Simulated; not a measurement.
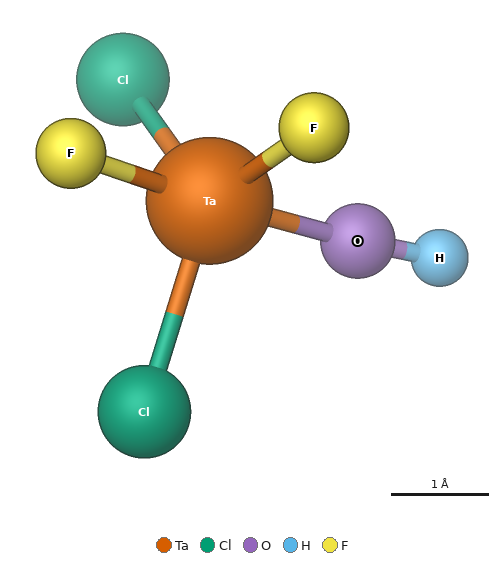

Fig. 1: The input geometry (ball-and-stick view, seen at a tilt). Sticks mark near contacts. Bond lengths as drawn: Cl–Ta 2.29 Å, F–Ta 1.86 to 1.88 Å, H–O 0.97 Å and O–Ta 1.87 Å.

Run report: TaHCl2OF2, molecular dynamics (part 1 of 3)

- system: TaHCl2OF2
- method: RKS LDA/def2-SVP

It belongs to a series of runs on one base structure; here: dynamics from the start.

**Input**
```yaml
crystal:
  periodic: [false, false, false]
  atoms:
    - { symbol: Ta, position_ang: [-0.001445, -0.129972, -0.019554] }
    - { symbol: Cl, position_ang: [2.284783, -0.140925, -0.037027] }
    - { symbol: O, position_ang: [-0.086237, -0.308802, 1.841678] }
    - { symbol: H, position_ang: [-0.181309, -0.318106, 2.807505] }
    - { symbol: F, position_ang: [-0.006006, 0.201315, -1.873275] }
    - { symbol: F, position_ang: [-0.971474, 1.454137, 0.110607] }
    - { symbol: Cl, position_ang: [-1.023012, -2.142648, -0.382834] }
basis:
  gaussian: { orbitals: def2-SVP }
hamiltonian:
  xc: lda
md:
  timestep: 0.5
  n_steps: 166
  ensemble: nvt_langevin
  temperature: 300.0
  initial_velocities: maxwell_boltzmann
  seed: 182256
  friction: 0.02
```

Command:
```bash
dft run input.yaml --threads 4 --pin off --max-ram 5120MiB --backend cpu --events-out ev --progress --plain --runs-dir out
```

**The program's output**
```
Engine: dft, aarch64-unknown-linux-gnu
Functional definition: SPW92
  exchange = slater_x
  correlation = pw_c
1191 factors; their error is unknown
mean field evaluation 1: about -33947.3533 eV, gradient 7.3e1 eV
mean field evaluation 2: about -33804.6127 eV, gradient 2.6e2 eV
mean field evaluation 4: about -33954.9493 eV, gradient 3.0e1 eV
mean field evaluation 8: about -33956.6052 eV, gradient 3.4e-1 eV
mean field evaluation 16: about -33956.5373 eV, gradient 1.9e-3 eV
mean field -33956.53727496 eV, -1247.8797282872 hartree, gradient 4.8e-5 eV, S^2 0.000000; 0 other end points of the search recorded, 0 dependent functions left out
the calculation of the forces begins
reference -33956.53733445 eV, -1247.8797304733 hartree; 37, 37 occupied and 78, 78 virtual orbitals, 1191 factors
md step     0: t =     0.00 fs  T =   257.1 K  F+E_penalty+E_count = -33956.53727496 eV  E_kin = 0.232668 eV  (30 SCF iters)
these checks for a lower state are left out or cut short: starts, cluster_reference, orbital_swaps, neighbouring_geometries, increment
1191 factors; their error is unknown
mean field -33956.53314037 eV, -1247.8795763438 hartree, gradient 1.5e-5 eV, S^2 0.000000; 0 other end points of the search recorded, 0 dependent functions left out
the calculation of the forces begins
reference -33956.53319990 eV, -1247.8795785315 hartree; 37, 37 occupied and 78, 78 virtual orbitals, 1191 factors
md step     1: t =     0.50 fs  T =   245.7 K  F+E_penalty+E_count = -33956.53314037 eV  E_kin = 0.222291 eV  (31 SCF iters)
[... from here on the SCF iterations and repeated set-up lines of each step are left out, up to the last step ...]
md step     2: t =     1.00 fs  T =   239.9 K  F+E_penalty+E_count = -33956.52215391 eV  E_kin = 0.217111 eV  (31 SCF iters)
md step     3: t =     1.50 fs  T =   214.0 K  F+E_penalty+E_count = -33956.50944558 eV  E_kin = 0.193596 eV  (31 SCF iters)
md step     4: t =     2.00 fs  T =   187.7 K  F+E_penalty+E_count = -33956.50134471 eV  E_kin = 0.169833 eV  (31 SCF iters)
md step     5: t =     2.50 fs  T =   177.7 K  F+E_penalty+E_count = -33956.50114194 eV  E_kin = 0.160777 eV  (31 SCF iters)
md step     6: t =     3.00 fs  T =   192.8 K  F+E_penalty+E_count = -33956.50823599 eV  E_kin = 0.174442 eV  (31 SCF iters)
md step     7: t =     3.50 fs  T =   195.2 K  F+E_penalty+E_count = -33956.51432115 eV  E_kin = 0.176604 eV  (31 SCF iters)
md step     8: t =     4.00 fs  T =   187.0 K  F+E_penalty+E_count = -33956.51347967 eV  E_kin = 0.169199 eV  (31 SCF iters)
md step     9: t =     4.50 fs  T =   187.4 K  F+E_penalty+E_count = -33956.50465645 eV  E_kin = 0.169572 eV  (32 SCF iters)
md step    10: t =     5.00 fs  T =   155.1 K  F+E_penalty+E_count = -33956.49112210 eV  E_kin = 0.140373 eV  (32 SCF iters)
md step    11: t =     5.50 fs  T =   144.2 K  F+E_penalty+E_count = -33956.47784763 eV  E_kin = 0.130443 eV  (32 SCF iters)
md step    12: t =     6.00 fs  T =   142.5 K  F+E_penalty+E_count = -33956.46793263 eV  E_kin = 0.128939 eV  (30 SCF iters)
md step    13: t =     6.50 fs  T =   132.8 K  F+E_penalty+E_count = -33956.46286724 eV  E_kin = 0.120116 eV  (31 SCF iters)
md step    14: t =     7.00 fs  T =   139.9 K  F+E_penalty+E_count = -33956.46325540 eV  E_kin = 0.126548 eV  (31 SCF iters)
md step    15: t =     7.50 fs  T =   137.0 K  F+E_penalty+E_count = -33956.46704011 eV  E_kin = 0.124000 eV  (31 SCF iters)
md step    16: t =     8.00 fs  T =   150.6 K  F+E_penalty+E_count = -33956.47164440 eV  E_kin = 0.136263 eV  (32 SCF iters)
md step    17: t =     8.50 fs  T =   146.3 K  F+E_penalty+E_count = -33956.47292837 eV  E_kin = 0.132410 eV  (32 SCF iters)
md step    18: t =     9.00 fs  T =   158.9 K  F+E_penalty+E_count = -33956.46738068 eV  E_kin = 0.143740 eV  (31 SCF iters)
md step    19: t =     9.50 fs  T =   138.8 K  F+E_penalty+E_count = -33956.45487741 eV  E_kin = 0.125584 eV  (31 SCF iters)
md step    20: t =    10.00 fs  T =   132.0 K  F+E_penalty+E_count = -33956.43911569 eV  E_kin = 0.119438 eV  (32 SCF iters)
md step    21: t =    10.50 fs  T =   107.5 K  F+E_penalty+E_count = -33956.42769400 eV  E_kin = 0.097261 eV  (32 SCF iters)
md step    22: t =    11.00 fs  T =   129.1 K  F+E_penalty+E_count = -33956.42880311 eV  E_kin = 0.116812 eV  (32 SCF iters)
md step    23: t =    11.50 fs  T =   161.9 K  F+E_penalty+E_count = -33956.43917131 eV  E_kin = 0.146462 eV  (30 SCF iters)
md step    24: t =    12.00 fs  T =   176.3 K  F+E_penalty+E_count = -33956.45197651 eV  E_kin = 0.159501 eV  (32 SCF iters)
md step    25: t =    12.50 fs  T =   193.6 K  F+E_penalty+E_count = -33956.46043328 eV  E_kin = 0.175193 eV  (32 SCF iters)
md step    26: t =    13.00 fs  T =   182.0 K  F+E_penalty+E_count = -33956.46144917 eV  E_kin = 0.164659 eV  (32 SCF iters)
md step    27: t =    13.50 fs  T =   194.5 K  F+E_penalty+E_count = -33956.45608235 eV  E_kin = 0.176017 eV  (32 SCF iters)
md step    28: t =    14.00 fs  T =   176.7 K  F+E_penalty+E_count = -33956.44576251 eV  E_kin = 0.159884 eV  (32 SCF iters)
md step    29: t =    14.50 fs  T =   192.1 K  F+E_penalty+E_count = -33956.43598176 eV  E_kin = 0.173819 eV  (32 SCF iters)
md step    30: t =    15.00 fs  T =   172.5 K  F+E_penalty+E_count = -33956.43090837 eV  E_kin = 0.156044 eV  (32 SCF iters)
md step    31: t =    15.50 fs  T =   186.3 K  F+E_penalty+E_count = -33956.43107768 eV  E_kin = 0.168550 eV  (31 SCF iters)
md step    32: t =    16.00 fs  T =   200.9 K  F+E_penalty+E_count = -33956.43944318 eV  E_kin = 0.181784 eV  (32 SCF iters)
md step    33: t =    16.50 fs  T =   228.7 K  F+E_penalty+E_count = -33956.45616868 eV  E_kin = 0.206969 eV  (32 SCF iters)
md step    34: t =    17.00 fs  T =   240.4 K  F+E_penalty+E_count = -33956.47242283 eV  E_kin = 0.217528 eV  (32 SCF iters)
md step    35: t =    17.50 fs  T =   240.0 K  F+E_penalty+E_count = -33956.48038362 eV  E_kin = 0.217125 eV  (32 SCF iters)
md step    36: t =    18.00 fs  T =   252.2 K  F+E_penalty+E_count = -33956.47691156 eV  E_kin = 0.228172 eV  (32 SCF iters)
md step    37: t =    18.50 fs  T =   232.1 K  F+E_penalty+E_count = -33956.46546229 eV  E_kin = 0.209974 eV  (32 SCF iters)
md step    38: t =    19.00 fs  T =   225.8 K  F+E_penalty+E_count = -33956.45320965 eV  E_kin = 0.204324 eV  (32 SCF iters)
md step    39: t =    19.50 fs  T =   208.2 K  F+E_penalty+E_count = -33956.44740515 eV  E_kin = 0.188412 eV  (31 SCF iters)
md step    40: t =    20.00 fs  T =   219.1 K  F+E_penalty+E_count = -33956.45392448 eV  E_kin = 0.198246 eV  (32 SCF iters)
md step    41: t =    20.50 fs  T =   223.3 K  F+E_penalty+E_count = -33956.46913762 eV  E_kin = 0.202010 eV  (32 SCF iters)
md step    42: t =    21.00 fs  T =   233.8 K  F+E_penalty+E_count = -33956.48220058 eV  E_kin = 0.211555 eV  (32 SCF iters)
md step    43: t =    21.50 fs  T =   207.3 K  F+E_penalty+E_count = -33956.48476075 eV  E_kin = 0.187609 eV  (32 SCF iters)
md step    44: t =    22.00 fs  T =   212.1 K  F+E_penalty+E_count = -33956.47817386 eV  E_kin = 0.191903 eV  (32 SCF iters)
md step    45: t =    22.50 fs  T =   199.6 K  F+E_penalty+E_count = -33956.46542578 eV  E_kin = 0.180575 eV  (32 SCF iters)
md step    46: t =    23.00 fs  T =   168.1 K  F+E_penalty+E_count = -33956.44882068 eV  E_kin = 0.152141 eV  (32 SCF iters)
md step    47: t =    23.50 fs  T =   152.2 K  F+E_penalty+E_count = -33956.43563415 eV  E_kin = 0.137738 eV  (32 SCF iters)
md step    48: t =    24.00 fs  T =   164.0 K  F+E_penalty+E_count = -33956.43226248 eV  E_kin = 0.148348 eV  (32 SCF iters)
md step    49: t =    24.50 fs  T =   189.8 K  F+E_penalty+E_count = -33956.43647051 eV  E_kin = 0.171767 eV  (32 SCF iters)
md step    50: t =    25.00 fs  T =   194.4 K  F+E_penalty+E_count = -33956.44701282 eV  E_kin = 0.175929 eV  (32 SCF iters)
md step    51: t =    25.50 fs  T =   230.8 K  F+E_penalty+E_count = -33956.46005085 eV  E_kin = 0.208849 eV  (32 SCF iters)
md step    52: t =    26.00 fs  T =   247.5 K  F+E_penalty+E_count = -33956.46742324 eV  E_kin = 0.223908 eV  (32 SCF iters)
md step    53: t =    26.50 fs  T =   211.9 K  F+E_penalty+E_count = -33956.46556631 eV  E_kin = 0.191723 eV  (32 SCF iters)
md step    54: t =    27.00 fs  T =   198.0 K  F+E_penalty+E_count = -33956.45712214 eV  E_kin = 0.179144 eV  (32 SCF iters)
md step    55: t =    27.50 fs  T =   181.4 K  F+E_penalty+E_count = -33956.44831998 eV  E_kin = 0.164113 eV  (32 SCF iters)
md step    56: t =    28.00 fs  T =   157.2 K  F+E_penalty+E_count = -33956.44399635 eV  E_kin = 0.142254 eV  (32 SCF iters)
md step    57: t =    28.50 fs  T =   163.3 K  F+E_penalty+E_count = -33956.44404039 eV  E_kin = 0.147768 eV  (32 SCF iters)
md step    58: t =    29.00 fs  T =   175.4 K  F+E_penalty+E_count = -33956.44825699 eV  E_kin = 0.158663 eV  (32 SCF iters)
md step    59: t =    29.50 fs  T =   174.8 K  F+E_penalty+E_count = -33956.45397363 eV  E_kin = 0.158134 eV  (30 SCF iters)
md step    60: t =    30.00 fs  T =   171.6 K  F+E_penalty+E_count = -33956.45875982 eV  E_kin = 0.155280 eV  (32 SCF iters)
md step    61: t =    30.50 fs  T =   198.0 K  F+E_penalty+E_count = -33956.46160532 eV  E_kin = 0.179192 eV  (32 SCF iters)
md step    62: t =    31.00 fs  T =   197.5 K  F+E_penalty+E_count = -33956.46029169 eV  E_kin = 0.178661 eV  (32 SCF iters)
md step    63: t =    31.50 fs  T =   175.8 K  F+E_penalty+E_count = -33956.45569021 eV  E_kin = 0.159082 eV  (32 SCF iters)
md step    64: t =    32.00 fs  T =   155.0 K  F+E_penalty+E_count = -33956.44922769 eV  E_kin = 0.140250 eV  (32 SCF iters)
md step    65: t =    32.50 fs  T =   119.2 K  F+E_penalty+E_count = -33956.44259791 eV  E_kin = 0.107838 eV  (32 SCF iters)
md step    66: t =    33.00 fs  T =   112.7 K  F+E_penalty+E_count = -33956.43952533 eV  E_kin = 0.101967 eV  (32 SCF iters)
md step    67: t =    33.50 fs  T =   117.1 K  F+E_penalty+E_count = -33956.44208012 eV  E_kin = 0.105939 eV  (31 SCF iters)
md step    68: t =    34.00 fs  T =   128.7 K  F+E_penalty+E_count = -33956.45087838 eV  E_kin = 0.116478 eV  (32 SCF iters)
md step    69: t =    34.50 fs  T =   153.1 K  F+E_penalty+E_count = -33956.46169966 eV  E_kin = 0.138495 eV  (32 SCF iters)
md step    70: t =    35.00 fs  T =   174.4 K  F+E_penalty+E_count = -33956.46947325 eV  E_kin = 0.157757 eV  (32 SCF iters)
md step    71: t =    35.50 fs  T =   170.0 K  F+E_penalty+E_count = -33956.47157549 eV  E_kin = 0.153818 eV  (32 SCF iters)
md step    72: t =    36.00 fs  T =   179.0 K  F+E_penalty+E_count = -33956.46707453 eV  E_kin = 0.161927 eV  (32 SCF iters)
md step    73: t =    36.50 fs  T =   157.9 K  F+E_penalty+E_count = -33956.45890586 eV  E_kin = 0.142884 eV  (32 SCF iters)
md step    74: t =    37.00 fs  T =   153.2 K  F+E_penalty+E_count = -33956.45364716 eV  E_kin = 0.138624 eV  (32 SCF iters)
md step    75: t =    37.50 fs  T =   146.1 K  F+E_penalty+E_count = -33956.45348944 eV  E_kin = 0.132167 eV  (32 SCF iters)
md step    76: t =    38.00 fs  T =   154.5 K  F+E_penalty+E_count = -33956.45910134 eV  E_kin = 0.139759 eV  (32 SCF iters)
md step    77: t =    38.50 fs  T =   189.9 K  F+E_penalty+E_count = -33956.46629678 eV  E_kin = 0.171805 eV  (32 SCF iters)
md step    78: t =    39.00 fs  T =   191.1 K  F+E_penalty+E_count = -33956.46998237 eV  E_kin = 0.172939 eV  (31 SCF iters)
md step    79: t =    39.50 fs  T =   190.5 K  F+E_penalty+E_count = -33956.46764400 eV  E_kin = 0.172346 eV  (32 SCF iters)
md step    80: t =    40.00 fs  T =   159.3 K  F+E_penalty+E_count = -33956.46024816 eV  E_kin = 0.144150 eV  (32 SCF iters)
md step    81: t =    40.50 fs  T =   144.6 K  F+E_penalty+E_count = -33956.45079261 eV  E_kin = 0.130814 eV  (32 SCF iters)
md step    82: t =    41.00 fs  T =   128.2 K  F+E_penalty+E_count = -33956.44082572 eV  E_kin = 0.115988 eV  (32 SCF iters)
md step    83: t =    41.50 fs  T =    96.9 K  F+E_penalty+E_count = -33956.43460666 eV  E_kin = 0.087649 eV  (32 SCF iters)
md step    84: t =    42.00 fs  T =    97.6 K  F+E_penalty+E_count = -33956.43580732 eV  E_kin = 0.088291 eV  (32 SCF iters)
md step    85: t =    42.50 fs  T =   110.8 K  F+E_penalty+E_count = -33956.44238895 eV  E_kin = 0.100277 eV  (32 SCF iters)
md step    86: t =    43.00 fs  T =   114.7 K  F+E_penalty+E_count = -33956.45024476 eV  E_kin = 0.103819 eV  (32 SCF iters)
md step    87: t =    43.50 fs  T =   124.0 K  F+E_penalty+E_count = -33956.45697669 eV  E_kin = 0.112156 eV  (32 SCF iters)
md step    88: t =    44.00 fs  T =   143.3 K  F+E_penalty+E_count = -33956.46003843 eV  E_kin = 0.129658 eV  (32 SCF iters)
md step    89: t =    44.50 fs  T =   125.2 K  F+E_penalty+E_count = -33956.45764365 eV  E_kin = 0.113328 eV  (32 SCF iters)
md step    90: t =    45.00 fs  T =   136.9 K  F+E_penalty+E_count = -33956.45116372 eV  E_kin = 0.123869 eV  (32 SCF iters)
md step    91: t =    45.50 fs  T =   145.6 K  F+E_penalty+E_count = -33956.44388669 eV  E_kin = 0.131771 eV  (32 SCF iters)
md step    92: t =    46.00 fs  T =   120.8 K  F+E_penalty+E_count = -33956.44101741 eV  E_kin = 0.109306 eV  (32 SCF iters)
md step    93: t =    46.50 fs  T =    97.7 K  F+E_penalty+E_count = -33956.44684029 eV  E_kin = 0.088424 eV  (32 SCF iters)
md step    94: t =    47.00 fs  T =   111.7 K  F+E_penalty+E_count = -33956.45733565 eV  E_kin = 0.101102 eV  (32 SCF iters)
md step    95: t =    47.50 fs  T =   121.0 K  F+E_penalty+E_count = -33956.46603807 eV  E_kin = 0.109527 eV  (32 SCF iters)
md step    96: t =    48.00 fs  T =   124.3 K  F+E_penalty+E_count = -33956.46854465 eV  E_kin = 0.112479 eV  (32 SCF iters)
md step    97: t =    48.50 fs  T =   142.7 K  F+E_penalty+E_count = -33956.46359997 eV  E_kin = 0.129116 eV  (32 SCF iters)
md step    98: t =    49.00 fs  T =   131.1 K  F+E_penalty+E_count = -33956.45244492 eV  E_kin = 0.118638 eV  (31 SCF iters)
md step    99: t =    49.50 fs  T =   122.9 K  F+E_penalty+E_count = -33956.44078376 eV  E_kin = 0.111193 eV  (32 SCF iters)
md step   100: t =    50.00 fs  T =   104.8 K  F+E_penalty+E_count = -33956.43413855 eV  E_kin = 0.094791 eV  (32 SCF iters)
md step   101: t =    50.50 fs  T =   102.9 K  F+E_penalty+E_count = -33956.43400573 eV  E_kin = 0.093095 eV  (32 SCF iters)
md step   102: t =    51.00 fs  T =   105.4 K  F+E_penalty+E_count = -33956.44111816 eV  E_kin = 0.095367 eV  (31 SCF iters)
md step   103: t =    51.50 fs  T =   108.9 K  F+E_penalty+E_count = -33956.45241025 eV  E_kin = 0.098543 eV  (32 SCF iters)
md step   104: t =    52.00 fs  T =   123.3 K  F+E_penalty+E_count = -33956.46359146 eV  E_kin = 0.111583 eV  (32 SCF iters)
md step   105: t =    52.50 fs  T =   142.1 K  F+E_penalty+E_count = -33956.46940824 eV  E_kin = 0.128585 eV  (32 SCF iters)
md step   106: t =    53.00 fs  T =   137.1 K  F+E_penalty+E_count = -33956.46488566 eV  E_kin = 0.124018 eV  (32 SCF iters)
```

Timing: the LDA/def2-SVP dynamics run behind this (7 atoms in its input) took 2.6 min (wall time) on 4 threads of Arm Neoverse V1, with a peak memory of 0.17 GiB. The host was shared, so the time is rough. The program was a development build.
